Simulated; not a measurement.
## Al5Ga3N8 (alloy, x = 0.375, one random ordering in a cell of 16 atoms, cell built by hand): band edges, effective masses and transport

Wanted: the gap, valleys, effective masses and constant-relaxation-time transport of Al5Ga3N8 (alloy, x = 0.375, one random ordering in a cell of 16 atoms, cell built by hand).

Method: DFT r2SCAN, scalar-relativistic, plane waves, PAW; PAW set soft_1.

The structure was built from a prototype and need not be the compound's stable phase.

**1. Starting point**

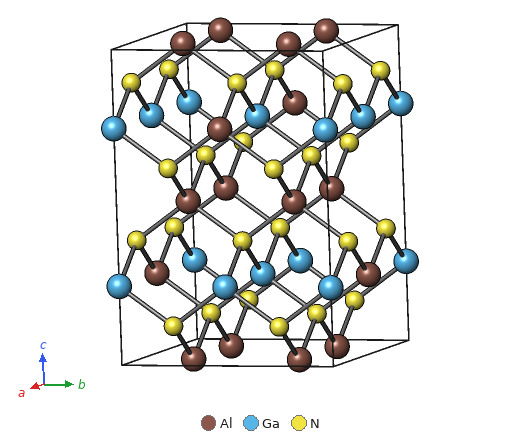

Start, viewed slightly off an axis; aluminium brown, gallium blue, nitrogen yellow. This picture shows the conventional cell, with its axes. Some periodic images of atoms are drawn too.

Structure file:

```cif
data_structure
_symmetry_space_group_name_H-M 'I-4m2'
_symmetry_Int_Tables_number 119
_cell_length_a 6.2579
_cell_length_b 6.2579
_cell_length_c 8.8500
_cell_angle_alpha 90.000
_cell_angle_beta 90.000
_cell_angle_gamma 90.000
_cell_volume 346.58
loop_
_atom_site_label
_atom_site_type_symbol
_atom_site_symmetry_multiplicity
_atom_site_Wyckoff_symbol
_atom_site_fract_x
_atom_site_fract_y
_atom_site_fract_z
_atom_site_occupancy
Al1 Al 8 g 0.25000 0.25000 0.00000 1
Al2 Al 2 d 0.50000 0.00000 0.25000 1
Ga1 Ga 4 e 0.00000 0.00000 0.25000 1
Ga2 Ga 2 c 0.00000 0.50000 0.25000 1
N1 N 8 i 0.50000 0.25000 0.12500 1
N2 N 8 i 0.00000 0.25000 0.12500 1
```

**2. A first look on a coarse mesh**

A cheap first run: it tells metal from semiconductor and sets the mesh and the occupations of what follows.

Contents of input.yaml:

```yaml
crystal:
  lattice:
    - [-3.128948, 3.128948, 4.425]
    - [3.128948, -3.128948, 4.425]
    - [3.128948, 3.128948, -4.425]
  atoms:
    - { symbol: Al, position: [0.25, 0.25, 0.5] }
    - { symbol: Al, position: [0.25, 0.75, 0.0] }
    - { symbol: Al, position: [0.25, 0.75, 0.5] }
    - { symbol: Ga, position: [0.25, 0.25, 0.0] }
    - { symbol: Ga, position: [0.75, 0.75, 0.0] }
    - { symbol: Ga, position: [0.75, 0.25, 0.5] }
    - { symbol: Al, position: [0.75, 0.25, 0.0] }
    - { symbol: Al, position: [0.75, 0.75, 0.5] }
    - { symbol: "N", position: [0.375, 0.625, 0.75] }
    - { symbol: "N", position: [0.375, 0.125, 0.25] }
    - { symbol: "N", position: [0.375, 0.125, 0.75] }
    - { symbol: "N", position: [0.375, 0.625, 0.25] }
    - { symbol: "N", position: [0.875, 0.125, 0.25] }
    - { symbol: "N", position: [0.875, 0.625, 0.75] }
    - { symbol: "N", position: [0.875, 0.625, 0.25] }
    - { symbol: "N", position: [0.875, 0.125, 0.75] }
kpoints:
  mp_grid: { grid: [4, 4, 4] }
hamiltonian:
  xc: r2scan
  pseudopotentials: { kind: paw, paw: { folder: soft_1 } }
scf:
  occupations: { method: gaussian, width: 0.1 }
output:
  forces: true
  stress: true
  eigenvalues: true
basis:
  ecutwfc: 600.0
```

On the command line:

```bash
$ dft run input.yaml --threads 4 --pin off --max-ram 10240MiB --backend cpu --events-out ev --progress --plain --runs-dir out
```

Numbers of over 12 decimals in the logs are rounded to 6 here.

Log:

```text
Engine: dft, x86_64-unknown-linux-gnu
Pseudopotentials: kind: paw
Pseudopotential: Al, paw, valence charge 3, recommended cutoff 500 eV (meta_gga), soft_1/Al.paw
Pseudopotential: Ga, paw, valence charge 13, recommended cutoff 500 eV (meta_gga), soft_1/Ga.paw
Pseudopotential: N, paw, valence charge 5, recommended cutoff 500 eV (meta_gga), soft_1/N.paw
Functional definition: r2SCAN
  parameter k0 = 0.174
  parameter k1 = 0.065
  parameter a1 = 4.9479
  exchange = r2scan_x(k0 = k0, k1 = k1, a1 = a1)
  correlation = r2scan_c
Crystal: 16 atoms, lattice volume = 173.289 Å³
Basis set: ecut = 600 eV, 5817 PW (Γ), exchange–correlation on 200×200×200 points (64 copies of the dense FFT grid, shifted against one another)
Bands: 63, of which v1, the nominal top of the filled ones, is band 47 counted from 1 (46 counted from 0)
Symmetry: 8 space group operations
Space group: I-4m2 (ITA 119), of the structure as read, at distance tolerance 5.6e-5 Å
k-points: 13 of 64 (time reversal used)
Non-local potential: Al, projectors of the file, l = 0: 2, l = 1: 2, l = 2: 1
Non-local potential: Ga, projectors of the file, l = 0: 2, l = 1: 2, l = 2: 3, l = 3: 1
Non-local potential: N, projectors of the file, l = 0: 2, l = 1: 2, l = 2: 1
PAW form: soft (Blöchl's): semilocal exchange-correlation on the pseudo side does not see the compensation charge
PAW frozen core: Al, regenerated for the run's functional (the file was generated under x = pbe(κ = 0.804, μ = 0.219515), c = pbe(β = 0.066725))
PAW frozen core: Ga, regenerated for the run's functional (the file was generated under x = pbe(κ = 0.804, μ = 0.219515), c = pbe(β = 0.066725))
PAW frozen core: N, regenerated for the run's functional (the file was generated under x = pbe(κ = 0.804, μ = 0.219515), c = pbe(β = 0.066725))
PAW one-centre angular grid: Al, 302 points (default); XC on 160 Gauss nodes
PAW one-centre angular grid: Ga, 590 points (default); XC on 160 Gauss nodes
PAW one-centre angular grid: N, 302 points (default); XC on 160 Gauss nodes
Initial density: superposition of atomic densities (chi_scale 0.1, normalization cell, long waves kept (reshape's long-wave potential 0.08 eV rms))
Initial wavefunctions: pseudopotential atomic-orbital guess
Functional: x = r2scan, c = r2scan; τ floored in thin density (d = 2e-4 eV/Å³)
SCF iter   1: F=—  HF=-17177.491911 eV  |F-HF|=—  |Δ(HF+E_count)|=         —  Δρ=1.29e-1  dr2=2.93e1  dr2_τ=3.29e0  ethr=3.10e-3  ⟨swp⟩=7.0  Hψ=3419  notcnv=0  defer=11
preconditioner: auto → Resta (q_TF=auto, 2.464 Å⁻¹)  ε∞=3.5  [insulator: Δε(μ)=4.367 eV  Ē_g=17.287 eV  σ=0.100 eV  W_gap=1.00  n_scr=58 (ndim 8)  ℏωp=27.3 eV  f_vac=0.000  D(μ)=0.00/eV (n_scr^D=0)  ε∞_Penn≈3.5]
SCF iter   2: F=—  HF=-17170.634192 eV  |F-HF|=—  |Δ(HF+E_count)|=    6.86e0  Δρ=5.07e-2  dr2=2.86e0  dr2_τ=5.40e-1  ethr=3.10e-3  ⟨swp⟩=3.0  Hψ=1712  notcnv=0  defer=132
SCF iter   3: F=—  HF=-17171.081496 eV  |F-HF|=—  |Δ(HF+E_count)|=   4.47e-1  Δρ=2.18e-2  dr2=5.92e-1  dr2_τ=3.32e-2  ethr=3.04e-3  ⟨swp⟩=2.2  Hψ=844  notcnv=0  defer=54
automatic band count: iteration 3 solves 57 bands in place of 63: the levels show a gap, and the empty bands left out lie too high to hold charge; the band table lists the bands solved (type scf.n_extra_bands for more)
SCF iter   4: F=—  HF=-17171.094091 eV  |F-HF|=—  |Δ(HF+E_count)|=   1.26e-2  Δρ=3.97e-3  dr2=1.24e-2  dr2_τ=9.09e-4  ethr=6.30e-4  ⟨swp⟩=3.1  Hψ=1376  notcnv=0  defer=54
SCF iter   5: F=—  HF=-17171.099207 eV  |F-HF|=—  |Δ(HF+E_count)|=   5.12e-3  Δρ=8.49e-4  dr2=1.40e-3  dr2_τ=6.48e-5  ethr=1.32e-5  ⟨swp⟩=2.0  Hψ=1278  notcnv=0  defer=54
SCF iter   6: F=—  HF=-17171.098679 eV  |F-HF|=—  |Δ(HF+E_count)|=   5.28e-4  Δρ=3.89e-4  dr2=3.03e-4  dr2_τ=2.07e-5  ethr=1.49e-6  ⟨swp⟩=2.0  Hψ=1288  notcnv=0  defer=54
SCF iter   7: F=—  HF=-17171.098622 eV  |F-HF|=—  |Δ(HF+E_count)|=   5.71e-5  Δρ=8.15e-5  dr2=7.46e-6  dr2_τ=3.87e-7  ethr=3.22e-7  ⟨swp⟩=2.0  Hψ=1270  notcnv=0  defer=54
SCF iter   8: F=—  HF=-17171.098571 eV  |F-HF|=—  |Δ(HF+E_count)|=   5.08e-5  Δρ=3.48e-5  dr2=2.01e-6  dr2_τ=2.79e-7  ethr=7.93e-9  ⟨swp⟩=2.0  Hψ=1352  notcnv=0  defer=54
SCF iter   9: F=—  HF=-17171.098571 eV  |F-HF|=—  |Δ(HF+E_count)|=   3.56e-7  Δρ=1.00e-5  dr2=1.90e-7  dr2_τ=2.14e-8  ethr=2.14e-9  ⟨swp⟩=2.0  Hψ=1298  notcnv=0  defer=54
SCF iter  10: F=-17171.098571 eV  HF=-17171.098571 eV  |F-HF|=9.91e-9  |Δ(HF+E_count)|=   1.06e-8  Δρ=2.42e-6  dr2=7.44e-9  dr2_τ=2.97e-10  ethr=1.06e-10  ⟨swp⟩=13.0  Hψ=3446  notcnv=0
SCF 1 converged in 10 iterations: F = -17171.098571 eV  dr2 = 7.44e-9
  greatest PAW one-centre occupation: 0.994 electrons in one spin orbital (limit 2), on the Ga atom at site 5 (counted from 0), in its partial waves of l = 2
SCF converged after 10 iterations
Free energy (F): -17171.098571 eV
Harris-Foulkes:  -17171.098571 eV  (|F-HF|=9.91e-9)
Internal energy: -17171.098571 eV  (E = F + TS)
E sigma→0 (E₀):  -17171.098571 eV
Fermi energy:    9.627492 eV
--- Per-component energies (eV) ---
  E_band       = -21.578162
  E_kinetic    = 1507.980436
  E_local      = -6636.846769  (includes V_loc(G=0)·N_el)
  E_nonlocal   = 58.836230
  E_hartree    = 3741.807742
  E_xc         = -828.486822
  E_vxc        = -1008.877440  (∫ρ·V_xc dr)
  E_paw        = -9449.546660  (= ΣΔE_a)
  E_vpaw       = -1480.667007  (= ΣTr[D̂ρ^β])
  E_aug_tail   = 0.000094  (compensation charges beyond the density's cutoff)
  E_vtau       = 54.382419  (kinetic-family band-sum trace: ∫τ·v_τ [+ j·A + Jᵃ·Aᵃ] dr)
  E_ewald      = -5562.346565
  E_core_change = -2.496255  (= ΣΔE_core)
  E_smearing   = -0.000000  (= −TS)
  E_closure    = -0.000000  (closes the sum)
  Σ components = -17171.098571   (vs F -17171.098571, Δ=0.00e0)
--- Forces (eV/Å), atoms counted from 1 ---
  atom   1  Al     0.03054896     0.03054896     0.00000000
  atom   2  Al    -0.03054896     0.03054896     0.00000000
  atom   3  Al    -0.00000000     0.00000000    -0.00000000
  atom   4  Ga     0.00000000    -0.00000000     0.02181801
  atom   5  Ga     0.00000000     0.00000000    -0.02181801
  atom   6  Ga     0.00000000    -0.00000000     0.00000000
  atom   7  Al     0.03054896    -0.03054896     0.00000000
  atom   8  Al    -0.03054896    -0.03054896     0.00000000
  atom   9  N      0.00000000    -0.90504437    -0.64808126
  atom  10  N      0.00000000     0.00581801    -1.26706570
  atom  11  N     -0.90504437     0.00000000     0.64808126
  atom  12  N      0.90504437     0.00000000     0.64808126
  atom  13  N      0.00581801     0.00000000     1.26706570
  atom  14  N     -0.00581801     0.00000000     1.26706570
  atom  15  N      0.00000000     0.90504437    -0.64808126
  atom  16  N      0.00000000    -0.00581801    -1.26706570
  max |Σ_I F_I| component: 2.22e-16 eV/Å
--- Stress (GPa, compression-positive) ---
       -0.637506       0.000000       0.000000
        0.000000      -0.637506      -0.000000
        0.000000       0.000000      -0.792500
  P = ⅓ Tr σ = -0.6892 GPa (-6.892 kbar)
--- Band table (eV; the first three rows and the last of 13) ---
  k-point 0: bands = [... 43 lower, 7.2192, 7.7516, 7.8017, 7.8017, 11.4514, 11.6393, 11.6393, 11.6804, ... 6 higher]
  k-point 1: bands = [... 43 lower, 7.0785, 7.1374, 7.3790, 7.4271, 12.4106, 12.7849, 12.8874, 12.9149, ... 6 higher]
  k-point 2: bands = [... 43 lower, 6.9270, 7.0004, 7.1004, 7.1113, 13.7857, 13.7888, 14.4770, 14.4785, ... 6 higher]
  k-point 12: bands = [... 43 lower, 6.9074, 6.9998, 7.1117, 7.1117, 13.7993, 13.8005, 14.4668, 14.4668, ... 6 higher]
```

Run time: 23 s. Hardware: 4 threads of Intel Xeon at 2.50GHz (Skylake/Cascade Lake), shared host; peak memory 1.1 GiB.

Reading the cycles: dr2 is the Hartree energy of the density residual (eV), the measure of convergence; HF is the Harris–Foulkes estimate of the energy, which meets the free energy F at convergence.

Numbers from this step:

| Quantity | Value |
| --- | --- |
| free energy | -17171.0986 eV |
| pressure | -0.6892 GPa |
| energy per atom | -1073.1937 eV |
| volume per atom | 10.83 Å³/atom |
| VBM k | 0, 0, 0 |
| CBM k | 0, 0, 0 |
| gap on the ground-state mesh | 3.650 eV |
| direct gap on the ground-state mesh | 3.650 eV |

Force by atom:

| atom | x (eV/Å) | y (eV/Å) | z (eV/Å) | size |
| --- | --- | --- | --- | --- |
| Al1 | 0.03 | 0.03 | 0.00 | 0.04 |
| Al2 | -0.03 | 0.03 | 0.00 | 0.04 |
| Al3 | 0.00 | 0.00 | 0.00 | 0.00 |
| Ga4 | 0.00 | 0.00 | 0.02 | 0.02 |
| Ga5 | 0.00 | 0.00 | -0.02 | 0.02 |
| Ga6 | 0.00 | 0.00 | 0.00 | 0.00 |
| Al7 | 0.03 | -0.03 | 0.00 | 0.04 |
| Al8 | -0.03 | -0.03 | 0.00 | 0.04 |
| N9 | 0.00 | -0.91 | -0.65 | 1.11 |
| N10 | 0.00 | 0.01 | -1.27 | 1.27 |
| N11 | -0.91 | 0.00 | 0.65 | 1.11 |
| N12 | 0.91 | 0.00 | 0.65 | 1.11 |
| N13 | 0.01 | 0.00 | 1.27 | 1.27 |
| N14 | -0.01 | 0.00 | 1.27 | 1.27 |
| N15 | 0.00 | 0.91 | -0.65 | 1.11 |
| N16 | 0.00 | -0.01 | -1.27 | 1.27 |

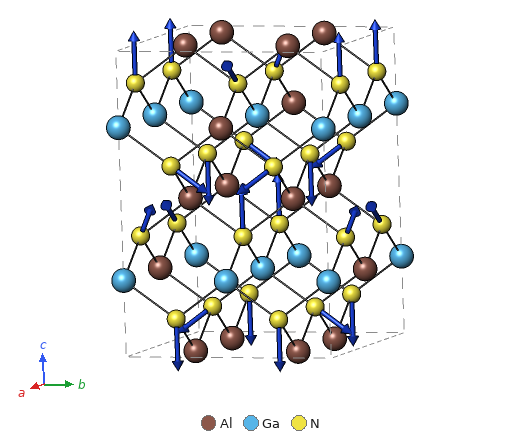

Force as arrows, the longest 1.27 eV/Å. Some periodic images of atoms are drawn too.

The cell starts near rest (-0.7 GPa), and the mesh shows a gap of 3.65 eV.

[end of part 1 of 4]

[Launcher and loader lines and one remark on files are left out of these logs.]

[Logs are printed without paths, hosts, clocks, repeated set-up lines and the standing remarks that a program may print on its own settings, such as how far it seeks lower states.]

[Hosts, paths, dates, database ids (printed as entryN), source tags and the programs' standing remarks are cut or masked in the printed files.]
